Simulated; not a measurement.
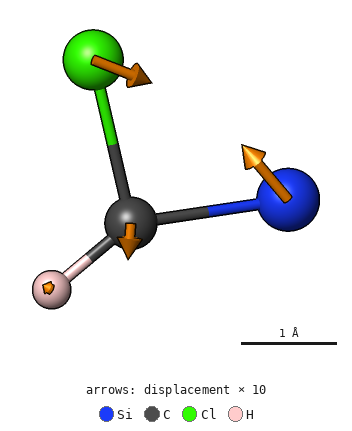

A relaxation of CHClSi. The starting structure is drawn; orange arrows show the displacements, magnified 10 times. The two geometries are superimposed by the best rigid fit.

The picture is a ball-and-stick view, seen from a free direction.

It is one of the separated reactants of a reaction.

Method: RKS PBE0-D4/def2-TZVP.

Input file:
```yaml
crystal:
  periodic: [false, false, false]
  atoms:
    - {symbol: Si, position_ang: [0.390609, 1.513905, 0.464492]}
    - {symbol: C, position_ang: [-0.222392, 0.044585, -0.245916]}
    - {symbol: Cl, position_ang: [0.712752, -1.126929, 0.768256]}
    - {symbol: H, position_ang: [-0.880970, -0.431561, -0.986833]}
basis:
  gaussian: {orbitals: def2-TZVP}
hamiltonian: {xc: pbe0, dispersion: d4}
relax: {f_tol: 0.005, max_steps: 200}
```

Command:
```bash
dft run in.yaml --threads 2 --pin off --events-out ev --progress --plain --max-ram 4352MiB
```

Q: Describe the change and its energy.

A: Si1 moves most after the best rigid fit: 0.081 Å. By element the largest moves are Si 0.081 Å, Cl 0.072 Å, C 0.040 Å, H 0.012 Å. Some distances before and after: Si1–C2 1.743 → 1.708 Å, C2–H4 1.100 → 1.079 Å. Bond angles that change, for instance: Si1–C2–Cl3 97.8° → 92.0°, Si1–C2–H4 148.2° → 154.0°. The energy falls by 0.84 kcal/mol in 6 geometry steps. Largest force component: 0.9 eV/Å at the start, 0.0019 eV/Å at the end.

Time and hardware: the PBE0-D4/def2-TZVP run behind this (4 atoms in its input) needed 14 s (wall time) on 2 threads of Arm Neoverse V1. The host was shared with other jobs. The program was a development build.
